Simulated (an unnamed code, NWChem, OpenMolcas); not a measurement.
## How basis sets differ on C2H4O2 (acetic acid)

The species is C2H4O2 (8 atoms), meant as a singlet with charge 0. As SMILES, `CC(=O)O`. Geometry: relaxed at PBE0-D4/def2-TZVP. This is one conformer, not always the lowest.

| atom | x (Å) | y (Å) | z (Å) |
| --- | --- | --- | --- |
| C | -0.0145 | 0.9301 | -0.2388 |
| C | 0.2925 | -0.4744 | 0.1724 |
| O | 1.3733 | -0.9009 | 0.4724 |
| O | -0.8124 | -1.2439 | 0.1718 |
| H | -0.4534 | 0.9345 | -1.2383 |
| H | -0.7518 | 1.3610 | 0.4411 |
| H | 0.8970 | 1.5214 | -0.2270 |
| H | -0.5307 | -2.1279 | 0.4462 |

Each level gives the dipole moment (D). The values are calculated.

```tsv
level	kind	program	value (D)	CPU time
HF/ANO-RCC-MB (DKH2)	Hartree–Fock	OpenMolcas	1.39	–
HF/ANO-S-MB	Hartree–Fock	OpenMolcas	1.20	–
HF/STO-3G	Hartree–Fock	NWChem	0.86	–
HF/3-21G	Hartree–Fock	NWChem	1.57	–
HF/def2-SVP	Hartree–Fock	unnamed code	1.86	2.3 s
HF/pcseg-1	Hartree–Fock	unnamed code	1.97	2.4 s
HF/6-311+G**	Hartree–Fock	OpenMolcas	1.96	–
```

The values span 0.86 to 1.97 D. Magnitudes only: a small dipole may point the other way at some levels. Sets without polarisation functions give poor dipoles. Without the sets that lack polarisation functions the rows with a basis span only 1.86 to 1.97 D. CPU times are rough (shared hosts, several kinds of processor): they show what a rung costs within a factor of a few.

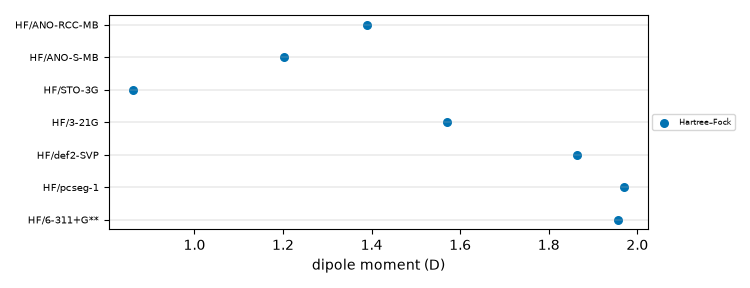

The values of the table, level by level.

Hardware for the timed runs behind this: one thread of various Arm Neoverse and Intel Xeon processors. The machines were shared with other jobs. The unnamed code was a development build.
